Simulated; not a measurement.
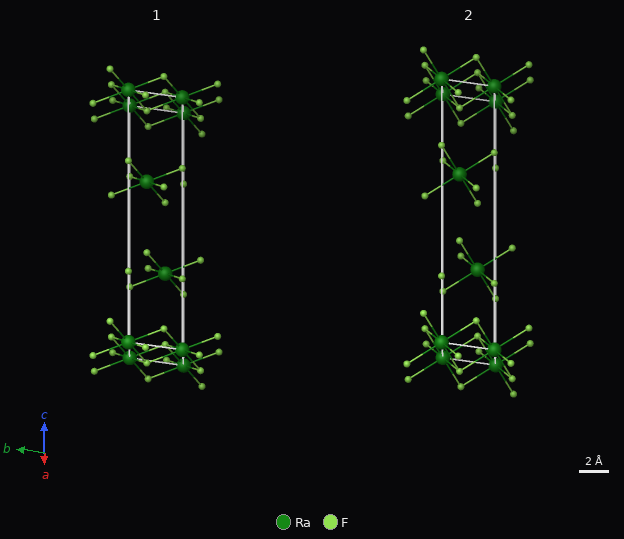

Two geometries of crystalline RaF2 (built on the CdCl2 type) (coarse preliminary run), drawn at one scale. One is the start of a relaxation, the other its converged end. Style: ball-and-stick. Shown: the conventional cell (3 times the calculation's cell), from a free direction. Lengths and directions refer to the drawn axes.

Method: DFT PBEsol, scalar-relativistic, plane waves, PAW. Settings: plane-wave cutoff 600 eV; k-point mesh 6 × 6 × 6; occupations gaussian; smearing width 0.05 eV; no spin polarisation; cell relaxed at fixed volume; force threshold 0.04 eV/Å; at most 40 steps.

Which of the two is the end point?

Answer. Structure 1 is the relaxed one. The energy falls by 0.980 eV per cell of the calculation in 5 accepted moves (6 points after the start). The largest force component goes from 1.7 to 0.0048 eV/Å. The pressure goes from −5.44 to −0.32 GPa. The SCF was repeated once at an unchanged geometry on a basis and grid sized afresh for the cell, which shifted the energy by less than 0.05 meV per cell of the calculation at most. The largest moves relative to the cell, 0.53 Å, are those of F atoms. Ra stays in place. The drawn cell changes at constant volume: a = b 4.221 → 4.313 Å (+2.2 %), c 19.141 → 18.333 Å (−4.2 %). Some distances before and after: F–Ra 2.892 → 2.668 Å. Bond angles that change, for instance: Ra–F–Ra 93.7° → 107.9°, F–Ra–F 86.3° → 72.1°, F–Ra–F 93.7° → 107.9°. The space group stays R-3m (No. 166).

Timing: the PBEsol fixed-volume relaxation behind this (3 atoms in its input) took 17 s on 4 threads (processor not recorded). The program was a development build.
